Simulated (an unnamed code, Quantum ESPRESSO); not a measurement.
# Quantum ESPRESSO and the unnamed code on the carriers of CeO2 (invented, started as CdI2)

Wanted: the same band-edge quantities of CeO2 (invented, started as CdI2) from two programs at one cell.

Program: Quantum ESPRESSO 7.5 and the unnamed code. Level of theory: DFT PBE, scalar-relativistic, plane waves, SSSP efficiency pseudopotentials, in the first sound run; inputs show where later runs differ. Results are calculated unless marked as measured.

**1. Set-up**

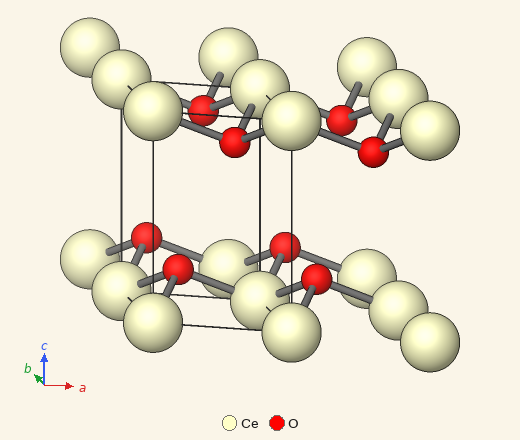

Start, viewed slightly off an axis; cerium light yellow, oxygen red. 2×2×1 cells are drawn. Bonds to atoms that aren't drawn are left out. Some periodic images of atoms are drawn too.

**2. Ground state, Quantum ESPRESSO**

The self-consistent density of the unstrained cell, on which its band runs build.

scf.in

```
&control
   calculation = 'scf'
   prefix = 'x'
   outdir = './tmp'
   pseudo_dir = './pseudo'
   tprnfor = .true.
   tstress = .true.
/
&system
   ibrav = 0
   nat = 3
   ntyp = 2
   ecutwfc = 60.0
   ecutrho = 480.0
   occupations = 'fixed'
   nbnd = 14
/
&electrons
   conv_thr = 1.0d-12
   mixing_beta = 0.7
   electron_maxstep = 100
/
ATOMIC_SPECIES
 Ce    140.1160  Ce.upf
 O      15.9990  O.upf
CELL_PARAMETERS angstrom
     3.621493131    0.000000000    0.000000000
    -1.810746566    3.136305051    0.000000000
     0.000000000    0.000000000    5.416138887
ATOMIC_POSITIONS crystal
 Ce     0.000000000   0.000000000   0.000000000
 O      0.333333333   0.666666667   0.167208150
 O      0.666666667   0.333333333   0.832791850
K_POINTS automatic
 9 9 4 0 0 0
```

The run is started by

```sh
> OMP_NUM_THREADS=1 mpirun -n 4 pw.x -nk 4 -in scf.in > scf.out
```

Log:

```text
Program PWSCF v.7.5

     This program is part of the open-source Quantum ESPRESSO suite
     for quantum simulation of materials; please cite
         "P. Giannozzi et al., J. Phys.:Condens. Matter 21 395502 (2009);
         "P. Giannozzi et al., J. Phys.:Condens. Matter 29 465901 (2017);
         "P. Giannozzi et al., J. Chem. Phys. 152 154105 (2020);
     in publications or presentations arising from this work. More details at

     file Ce.upf: wavefunction(s)  6S 0P 5D 0D 4F 0F renormalized
     file O.upf: wavefunction(s)  2P renormalized
     Message from routine setup:
     using ibrav=0 with symmetry is DISCOURAGED, use correct ibrav instead

     G-vector sticks info
     --------------------
     sticks:   dense  smooth     PW     G-vecs:    dense   smooth      PW
     Sum        1555     769    235                73685    26067    4161

     Using Slab Decomposition

     bravais-lattice index     =            0
     lattice parameter (alat)  =       6.8436  a.u.
     unit-cell volume          =     415.1379 (a.u.)^3
     number of atoms/cell      =            3
     number of atomic types    =            2
     number of electrons       =        24.00
     number of Kohn-Sham states=           14
     kinetic-energy cutoff     =      60.0000  Ry
     charge density cutoff     =     480.0000  Ry
     scf convergence threshold =      1.0E-12
     mixing beta               =       0.7000
     number of iterations used =            8  plain     mixing
     Exchange-correlation= SLA  PW   PBX  PBC
                           (   1   4   3   4   0   0   0)

     celldm(1)=   6.843630  celldm(2)=   0.000000  celldm(3)=   0.000000
     celldm(4)=   0.000000  celldm(5)=   0.000000  celldm(6)=   0.000000

     crystal axes: (cart. coord. in units of alat)
               a(1) = (   1.000000   0.000000   0.000000 )
               a(2) = (  -0.500000   0.866025   0.000000 )
               a(3) = (   0.000000   0.000000   1.495554 )

     reciprocal axes: (cart. coord. in units 2 pi/alat)
               b(1) = (  1.000000  0.577350 -0.000000 )
               b(2) = (  0.000000  1.154701  0.000000 )
               b(3) = (  0.000000 -0.000000  0.668648 )

     PseudoPot. # 1 for Ce read from file:
     ./pseudo/Ce.upf
     Pseudo is Projector augmented-wave + core cor, Zval = 12.0
     Shape of augmentation charge: BESSEL
     Using radial grid of 1102 points,  8 beta functions with:
                l(1) =   0
                l(2) =   0
                l(3) =   1
                l(4) =   1
                l(5) =   2
                l(6) =   2
                l(7) =   3
                l(8) =   3
     Q(r) pseudized with 0 coefficients

     PseudoPot. # 2 for O  read from file:
     ./pseudo/O.upf
     Pseudo is Projector augmented-wave + core cor, Zval =  6.0
     Shape of augmentation charge: BESSEL
     Using radial grid of 1095 points,  4 beta functions with:
                l(1) =   0
                l(2) =   0
                l(3) =   1
                l(4) =   1
     Q(r) pseudized with 0 coefficients

     atomic species   valence    mass     pseudopotential
     Ce               12.00   140.11600     Ce( 1.00)
     O                 6.00    15.99900     O ( 1.00)

     12 Sym. Ops., with inversion, found

   Cartesian axes

     site n.     atom                  positions (alat units)
         1        Ce     tau(   1) = (   0.0000000   0.0000000   0.0000000  )
         2        O      tau(   2) = (  -0.0000000   0.5773503   0.2500688  )
         3        O      tau(   3) = (   0.5000000   0.2886751   1.2454853  )

     number of k points=    43
                       cart. coord. in units 2pi/alat
        k(    1) = (   0.0000000   0.0000000   0.0000000), wk =   0.0061728
        k(    2) = (   0.0000000   0.0000000   0.1671621), wk =   0.0123457
        k(    3) = (   0.0000000   0.0000000  -0.3343242), wk =   0.0061728
        k(    4) = (   0.0000000   0.1283001   0.0000000), wk =   0.0370370
        k(    5) = (   0.0000000   0.1283001   0.1671621), wk =   0.0370370
        k(    6) = (   0.0000000   0.1283001  -0.3343242), wk =   0.0370370
        k(    7) = (   0.0000000   0.2566001   0.0000000), wk =   0.0370370
        k(    8) = (   0.0000000   0.2566001   0.1671621), wk =   0.0370370
        k(    9) = (   0.0000000   0.2566001  -0.3343242), wk =   0.0370370
        k(   10) = (   0.0000000   0.3849002   0.0000000), wk =   0.0370370
        k(   11) = (   0.0000000   0.3849002   0.1671621), wk =   0.0370370
        k(   12) = (   0.0000000   0.3849002  -0.3343242), wk =   0.0370370
        k(   13) = (   0.0000000   0.5132002   0.0000000), wk =   0.0370370
        k(   14) = (   0.0000000   0.5132002   0.1671621), wk =   0.0370370
        k(   15) = (   0.0000000   0.5132002  -0.3343242), wk =   0.0370370
        k(   16) = (   0.1111111   0.1924501   0.0000000), wk =   0.0370370
[...]
k(   36) = (   0.3333333   0.5773503  -0.3343242), wk =   0.0123457
        k(   37) = (   0.0000000   0.1283001  -0.1671621), wk =   0.0370370
        k(   38) = (   0.0000000   0.2566001  -0.1671621), wk =   0.0370370
        k(   39) = (   0.0000000   0.3849002  -0.1671621), wk =   0.0370370
        k(   40) = (   0.0000000   0.5132002  -0.1671621), wk =   0.0370370
        k(   41) = (  -0.1111111   0.3207501  -0.1671621), wk =   0.0740741
        k(   42) = (  -0.1111111   0.4490502  -0.1671621), wk =   0.0740741
        k(   43) = (  -0.2222222   0.5132002  -0.1671621), wk =   0.0740741

     Dense  grid:    73685 G-vectors     FFT dimensions: (  48,  48,  72)

     Smooth grid:    26067 G-vectors     FFT dimensions: (  36,  36,  54)

     Initial potential from superposition of free atoms

     starting charge      23.9930, renormalised to      24.0000
     Starting wfcs are   40 randomized atomic wfcs
     Checking if some PAW data can be deallocated...

     per-process dynamical memory:    64.4 Mb

     Self-consistent Calculation

     iteration #  1     ecut=    60.00 Ry     beta= 0.70
     Davidson diagonalization with overlap
     ethr =  1.00E-02,  avg # of iterations =  1.6

     total energy              =    -563.26139236 Ry
     estimated scf accuracy    <       1.96018221 Ry

     iteration #  2     ecut=    60.00 Ry     beta= 0.70
     Davidson diagonalization with overlap
     ethr =  8.17E-03,  avg # of iterations =  7.3

     total energy              =    -558.09033808 Ry
     estimated scf accuracy    <      89.97101440 Ry

     iteration #  3     ecut=    60.00 Ry     beta= 0.70
     Davidson diagonalization with overlap
     ethr =  8.17E-03,  avg # of iterations =  9.8

[...]
total energy              =    -565.78564844 Ry
     estimated scf accuracy    <          4.9E-12 Ry

     iteration # 50     ecut=    60.00 Ry     beta= 0.70
     Davidson diagonalization with overlap
     ethr =  1.00E-13,  avg # of iterations =  1.0

     End of self-consistent calculation

          k = 0.0000 0.0000 0.0000 (  3283 PWs)   bands (ev):

   -27.7508 -12.5187 -11.0517  -9.8593  -9.8593  -8.1179   1.5382   1.5382
     2.3318   3.8100   4.0728   4.0728   6.7087   6.8922

          k = 0.0000 0.0000 0.1672 (  3271 PWs)   bands (ev):

   -27.7506 -12.5284 -11.0435  -9.8591  -9.8591  -8.1189   1.5415   1.5415
     2.4726   3.6503   4.0656   4.0656   6.6914   6.8939

          k = 0.0000 0.0000-0.3343 (  3326 PWs)   bands (ev):

   -27.7505 -12.5379 -11.0354  -9.8589  -9.8589  -8.1200   1.5447   1.5447
     2.6646   3.4401   4.0583   4.0583   6.6758   6.8956

          k = 0.0000 0.1283 0.0000 (  3279 PWs)   bands (ev):

   -27.7232 -12.4455 -11.7319  -9.9133  -9.2047  -8.2919   1.6972   1.7936
     2.4142   3.7845   3.9849   4.0732   6.7271   6.9057

          k = 0.0000 0.1283 0.1672 (  3269 PWs)   bands (ev):

   -27.7231 -12.4541 -11.7279  -9.9131  -9.2011  -8.2926   1.6965   1.7839
     2.5304   3.6830   3.9734   4.0720   6.7103   6.9008

          k = 0.0000 0.1283-0.3343 (  3274 PWs)   bands (ev):

   -27.7229 -12.4638 -11.7219  -9.9129  -9.1983  -8.2939   1.7022   1.7820
     2.6788   3.4833   4.0245   4.0599   6.6954   6.8934

          k = 0.0000 0.2566 0.0000 (  3265 PWs)   bands (ev):

   -27.6522 -12.7418 -12.1344 -10.0456  -9.0130  -8.0763   2.0886   2.2896
     2.6598   3.5757   4.0613   4.0894   6.7744   6.8697

          k = 0.0000 0.2566 0.1672 (  3270 PWs)   bands (ev):

   -27.6521 -12.7371 -12.1451 -10.0453  -9.0121  -8.0716   2.0813   2.2222
     2.6900   3.7307   3.9695   4.0958   6.7598   6.8719

          k = 0.0000 0.2566-0.3343 (  3262 PWs)   bands (ev):

   -27.6519 -12.7386 -12.1472 -10.0451  -9.0124  -8.0710   2.0870   2.2608
     2.6880   3.5776   4.0816   4.1163   6.7483   6.8750

          k = 0.0000 0.3849 0.0000 (  3252 PWs)   bands (ev):

   -27.5691 -13.4636 -11.7629 -10.1889  -9.6462  -7.3867   2.2269   2.4971
     3.2788   3.6414   4.1514   4.2187   6.8286   6.8443

          k = 0.0000 0.3849 0.1672 (  3250 PWs)   bands (ev):

   -27.5690 -13.4605 -11.7718 -10.1886  -9.6462  -7.3818   2.1443   2.4817
     3.2165   3.8253   4.1658   4.2253   6.8179   6.8465

          k = 0.0000 0.3849-0.3343 (  3252 PWs)   bands (ev):

   -27.5689 -13.4597 -11.7743 -10.1882  -9.6492  -7.3820   2.1382   2.4818
     3.2074   3.7940   4.1571   4.3167   6.8118   6.8497

          k = 0.0000 0.5132 0.0000 (  3240 PWs)   bands (ev):

   -27.5136 -13.8635 -11.3233 -10.2787 -10.2509  -6.9975   2.0025   2.7257
     3.7956   3.9070   4.2283   4.2332   6.8184   6.8428

          k = 0.0000 0.5132 0.1672 (  3244 PWs)   bands (ev):

   -27.5135 -13.8614 -11.3288 -10.2783 -10.2530  -6.9953   1.9368   2.7077
     3.7977   3.9551   4.2483   4.2902   6.8206   6.8418

          k = 0.0000 0.5132-0.3343 (  3260 PWs)   bands (ev):

   -27.5134 -13.8600 -11.3302 -10.2780 -10.2582  -6.9955   1.8940   2.6970
     3.8577   3.9897   4.2529   4.2828   6.8253   6.8413

          k = 0.1111 0.1925 0.0000 (  3275 PWs)   bands (ev):

   -27.6739 -12.4112 -12.3195 -10.0549  -8.5552  -8.5484   1.9776   2.2159
     2.5358   3.7302   3.8096   4.1805   6.7594   6.8820

          k = 0.1111 0.1925 0.1672 (  3266 PWs)   bands (ev):

[...]
k = 0.1111 0.1925-0.3343 (  3258 PWs)   bands (ev):

[...]
k = 0.1111 0.3208 0.0000 (  3260 PWs)   bands (ev):

[...]
k = 0.1111 0.3208 0.1672 (  3259 PWs)   bands (ev):

[...]
k = 0.1111 0.3208-0.3343 (  3258 PWs)   bands (ev):

[...]
k = 0.1111 0.4491 0.0000 (  3252 PWs)   bands (ev):

[...]
k = 0.1111 0.4491 0.1672 (  3260 PWs)   bands (ev):

[...]
k = 0.1111 0.4491-0.3343 (  3252 PWs)   bands (ev):

[...]
k = 0.1111 0.5774 0.0000 (  3256 PWs)   bands (ev):

[...]
k = 0.1111 0.5774 0.1672 (  3249 PWs)   bands (ev):

[...]
k = 0.1111 0.5774-0.3343 (  3244 PWs)   bands (ev):

[...]
k = 0.2222 0.3849 0.0000 (  3250 PWs)   bands (ev):

[...]
k = 0.2222 0.3849 0.1672 (  3256 PWs)   bands (ev):

[...]
k = 0.2222 0.3849-0.3343 (  3256 PWs)   bands (ev):

[...]
k = 0.2222 0.5132 0.0000 (  3262 PWs)   bands (ev):

[...]
k = 0.2222 0.5132 0.1672 (  3257 PWs)   bands (ev):

[...]
k = 0.2222 0.5132-0.3343 (  3244 PWs)   bands (ev):

[...]
k = 0.3333 0.5774 0.0000 (  3252 PWs)   bands (ev):

[...]
k = 0.3333 0.5774 0.1672 (  3261 PWs)   bands (ev):

[...]
k = 0.3333 0.5774-0.3343 (  3252 PWs)   bands (ev):

   -27.4742 -13.1823 -13.1823 -10.3016  -8.1724  -8.1724   2.9389   3.4225
[...]
k = 0.0000 0.1283-0.1672 (  3269 PWs)   bands (ev):

   -27.7231 -12.4554 -11.7258  -9.9131  -9.2018  -8.2931   1.7029   1.7895
[...]
k = 0.0000 0.2566-0.1672 (  3270 PWs)   bands (ev):

   -27.6521 -12.7432 -12.1365 -10.0454  -9.0132  -8.0756   2.0943   2.3340
[...]
k = 0.0000 0.3849-0.1672 (  3250 PWs)   bands (ev):

   -27.5690 -13.4628 -11.7654 -10.1886  -9.6492  -7.3869   2.2202   2.4972
     3.2657   3.6285   4.1427   4.2960   6.8229   6.8475

          k = 0.0000 0.5132-0.1672 (  3244 PWs)   bands (ev):

   -27.5135 -13.8621 -11.3247 -10.2784 -10.2561  -6.9977   1.9562   2.7148
     3.8801   3.9301   4.2113   4.2379   6.8217   6.8440

          k =-0.1111 0.3208-0.1672 (  3259 PWs)   bands (ev):

   -27.5965 -13.1341 -12.1160 -10.2661  -8.9877  -7.8201   2.4198   2.4961
     2.8520   3.5413   4.0056   4.3132   6.8003   6.8732

          k =-0.1111 0.4491-0.1672 (  3260 PWs)   bands (ev):

   -27.5267 -13.6447 -11.9086 -10.3750  -9.4400  -7.3123   2.2295   2.7751
     3.5124   3.7705   4.1149   4.3173   6.8354   6.8730

          k =-0.2222 0.5132-0.1672 (  3257 PWs)   bands (ev):

   -27.4892 -13.5587 -12.5663 -10.3392  -8.8265  -7.6165   2.5745   3.2118
     3.4659   3.9112   3.9592   4.2064   6.8670   6.9157

     highest occupied, lowest unoccupied level (ev):     4.3769    6.6758

!    total energy              =    -565.78564844 Ry
     total all-electron energy =      -783.479433 Ry
     estimated scf accuracy    <          6.0E-13 Ry

     The total energy is the sum of the following terms:
     one-electron contribution =     -80.08606359 Ry
     hartree contribution      =      53.72421923 Ry
     xc contribution           =     -28.67730269 Ry
     ewald contribution        =     -86.94479189 Ry
     one-center paw contrib.   =    -423.80170950 Ry

     convergence has been achieved in  50 iterations

     Forces acting on atoms (cartesian axes, Ry/au):

     atom    1 type  1   force =    -0.00000000    0.00000000    0.00000000
     atom    2 type  2   force =     0.00000000   -0.00000000   -0.00003956
     atom    3 type  2   force =    -0.00000000   -0.00000000    0.00003956

     Total force =     0.000056     Total SCF correction =     0.000000

     Computing stress (Cartesian axis) and pressure

          total   stress  (Ry/bohr**3)                   (kbar)     P=       -1.21
  -0.00000931  -0.00000000  -0.00000000           -1.37       -0.00       -0.00
  -0.00000000  -0.00000931  -0.00000000           -0.00       -1.37       -0.00
   0.00000000   0.00000000  -0.00000599            0.00        0.00       -0.88

     Writing all to output data dir ./tmp/x.save/ :
     XML data file, charge density, pseudopotentials, collected wavefunctions

   JOB DONE.
```

Run time: 77 s. Hardware: 4 MPI ranks of Arm Neoverse V2, shared host; peak memory 0.25 GiB; 5.1 min of CPU time.

A gap read on the k-mesh alone can miss the band edges.

Numbers from this step:

* free energy: -7697.9059 eV
* energy per atom: -2565.9686 eV
* volume per atom: 20.51 Å³
* pressure: -0.1207 GPa
* gap on the ground-state mesh: 2.299 eV

At this level the gap is 2.30 eV on the k-mesh of the self-consistent run, which can miss the band edges.

[end of part 1 of 5]

[Launcher and loader lines and one remark on files are left out of these logs.]

[Logs are printed without paths, hosts, clocks, repeated set-up lines and the standing remarks that a program may print on its own settings, such as how far it seeks lower states.]

[Hosts, paths, dates, database ids (printed as entryN), source tags and the programs' standing remarks are cut or masked in the printed files.]
